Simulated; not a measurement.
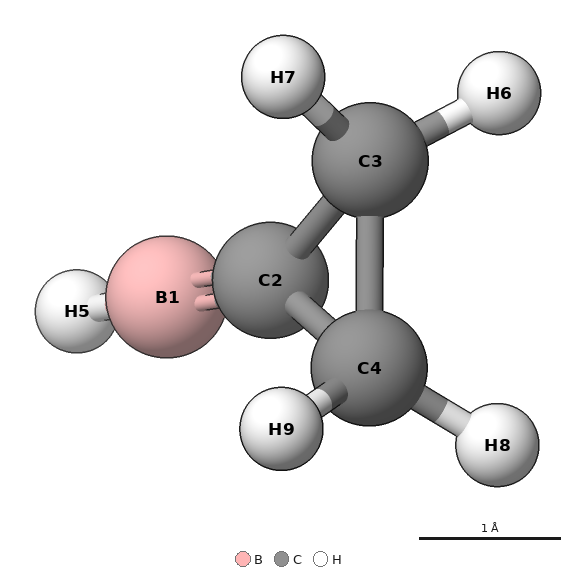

The atoms are numbered. The computed structure is the end point of a PBE0-D4/def2-TZVP optimisation. No frequency run is at hand to confirm it as a minimum.

Give the bond lengths.

```
 bond  length (Å)   order
B1–C2       1.354  double
B1–H5       1.174  single
C2–C3       1.492  single
C2–C4       1.492  single
C3–C4       1.481  single
C3–H6       1.085  single
C3–H7       1.085  single
C4–H8       1.085  single
C4–H9       1.085  single
```

Timing: the PBE0-D4/def2-TZVP relaxation behind this (9 atoms in its input) took 16 s on 2 threads of Arm Neoverse V2. The host was shared, and the program was a development build.
